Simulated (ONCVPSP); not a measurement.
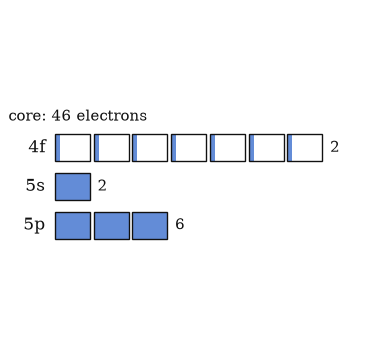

**Figure 1.** The valence shells of the reference configuration: a box for each of the 2l + 1 orbitals, shaded by the share of the shell that is filled, with the electron count at the right.

Pr: pseudopotential generation

System: praseodymium (Pr, Z = 59), core [Kr] 4d10, reference valence 4f2 5s2 5p6 (an ion of charge +3), valence charge 13.
Method: ONCV potential, LDA (Perdew-Wang 92), fully relativistic, made with ONCVPSP 4.0.1.

## The input
```
# ATOM AND REFERENCE CONFIGURATION
# atsym  z   nc   nv     iexc    psfile
  Pr 59.00    9    3  -001012      upf
#
#   n    l    f
    1    0    2.00
    2    0    2.00
    2    1    6.00
    3    0    2.00
    3    1    6.00
    3    2   10.00
    4    0    2.00
    4    1    6.00
    4    2   10.00
    4    3    2.00
    5    0    2.00
    5    1    6.00
#
# PSEUDOPOTENTIAL AND OPTIMIZATION
# lmax
    3
#
#   l,   rc,      ep,       ncon, nbas, qcut
    0    1.90    0.00    4    9    7.70
    1    2.70    0.00    4    7    6.00
    2    2.80    0.26    3    6    3.50
    3    1.15    0.00    4    9   15.50
#
# LOCAL POTENTIAL
# lloc, lpopt,  rc(5),   dvloc0
    4    5    0.80    0.00
#
# VANDERBILT-KLEINMAN-BYLANDER PROJECTORs
# l, nproj, debl
    0    2    3.20
    1    3    2.60
    2    2    3.80
    3    2    2.10
#
# MODEL CORE CHARGE
# icmod, fcfact, rcfact
    3    5.00    1.75
#
# LOG DERIVATIVE ANALYSIS
# epsh1, epsh2, depsh
   -4.00    5.00    0.02
#
# OUTPUT GRID
# rlmax, drl
    6.00    0.01
#
# TEST CONFIGURATIONS
# ncnf
    4
# nvcnf
#   n    l    f
    4
    4    3    3.00
    5    0    2.00
    5    1    6.00
    6    0    2.00
#
    4
    4    3    3.00
    5    0    2.00
    5    1    6.00
    6    0    1.00
#
    3
    4    3    3.00
    5    0    2.00
    5    1    6.00
#
    5
    4    3    2.00
    5    0    2.00
    5    1    6.00
    5    2    1.00
    6    0    1.00
#
```

Run as:
```bash
oncvpspr.x < Pr.dat > Pr.out
```

## Log (extracts)
```
ONCVPSP  (Optimized Norm-Conservinng Vanderbilt PSeudopotential)
relativistic version 4.0.1

#   n    l    f        energy (Ha)
    1    0    2.00    -1.5349249D+03
    2    0    2.00    -2.4780896D+02
    2    1    6.00    -2.1665935D+02    -2.3435774D+02
    3    0    2.00    -5.4353155D+01
    3    1    6.00    -4.5118106D+01    -4.8622091D+01
    3    2   10.00    -3.4326439D+01    -3.5082253D+01
    4    0    2.00    -1.1688748D+01
    4    1    6.00    -8.7778870D+00    -9.5419200D+00
    4    2   10.00    -5.1088938D+00    -5.2437292D+00
    4    3    2.00    -1.0999185D+00    -1.1147295D+00
    5    0    2.00    -2.4162930D+00
    5    1    6.00    -1.6980631D+00    -1.8153133D+00

Reference configufation results
  iterations    23
  all-electron total energy (Ha)   -9.23445983D+03

Begin loop to  construct optimized pseudo wave functions
and semi-local pseudopoentials for all angular momenta

   Wellstate for l =  0  n =  8 kap= -1
     eigenvalue =   0.7837
     asymptotic potential =   1.2837
     half-point radius =  4.8057

Calculating optimized projector #   1

 for l=   0

    Fraction of norm inside rc  0.828822
    Optimizing pswf for qcut=   7.69 a_B^-1,  ecut=  29.61 Ha
    Residual kinetic energy error=  1.25D-08 Ha
 ERROR pspot:  first pseudo wave function has node,          program will stop
 ERROR pspot: try changing psp parameters for this l
```

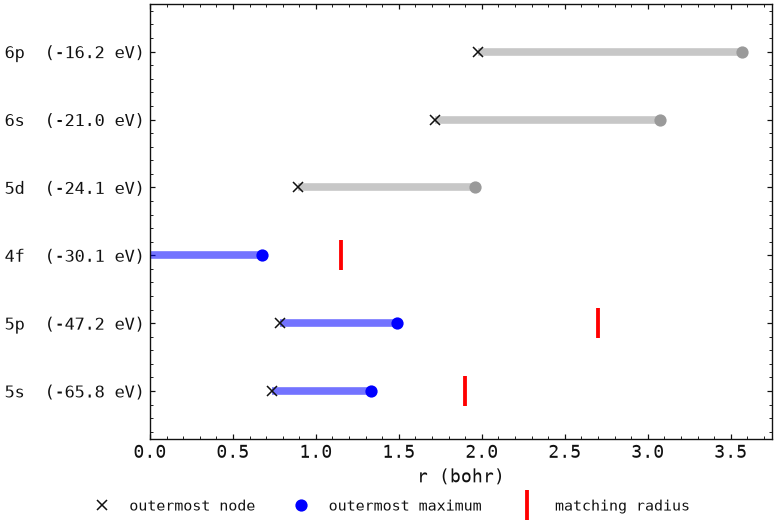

**Figure 2.** Outer shells of the all-electron reference atom: each bar runs from the outermost node (or the nucleus) to the outermost maximum of u(r); the tick is the radius chosen for the pseudo-wave. Shells without a tick have no pseudo-wave of their own. Levels, nodes and maxima are from ld1.x, scalar-relativistic.

- Radii against the shells: 5s: 1.90 bohr, outside the maximum; 5p: 2.70 bohr, outside the maximum; 4f: 1.15 bohr, outside the maximum.

## What the run reported

```tsv
quantity	value
outcome	ended with an error
hardware	1 CPU thread, shared host
```

## Diagnosis

The generator stopped with the message “ERROR pspot: first pseudo wave function has node, program will stop”. In words: the optimised pseudo-wave of the first projector has a node, so the radial equation cannot be inverted for a potential. It was at work on the s channel when it stopped.

Time and hardware: the ONCVPSP run behind this lasted 0.2 s of wall time on one thread (processor not recorded).
